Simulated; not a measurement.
```sh
dft run in.yaml --threads 2 --pin off --events-out ev --progress --plain --max-ram 4352MiB
```

```yaml
crystal:
  periodic: [false, false, false]
  atoms:
    - {symbol: O, position_ang: [-0.191145, -0.215757, -0.311553]}
    - {symbol: Si, position_ang: [-1.010902, -1.535975, -0.755597]}
    - {symbol: Mg, position_ang: [0.718837, 1.302607, 0.062229]}
    - {symbol: H, position_ang: [-1.082019, -2.274253, 0.614266]}
    - {symbol: H, position_ang: [1.565229, 2.723388, 0.390656]}
basis:
  gaussian: {orbitals: def2-TZVPP}
hamiltonian: {xc: {name: B3LYP}, dispersion: d4}
```

Describe the molecule in this file.

Formula H₂MgOSi. All atoms lie on one plane. Coordination: 1 O linear; 1 Si bent; 1 Mg linear.

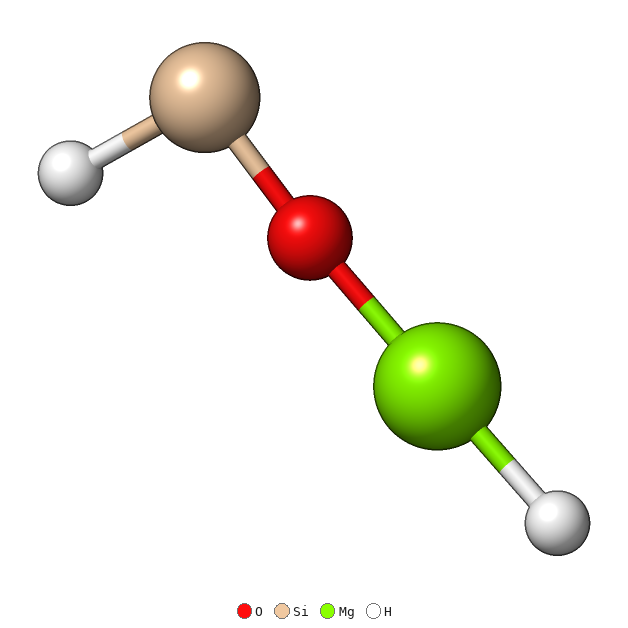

The B3LYP-D4/def2-TZVPP run behind this (5 atoms in its input) needed 1.2 s of wall time on 2 threads of Arm Neoverse V2. The host was shared with other jobs. The program was a development build.
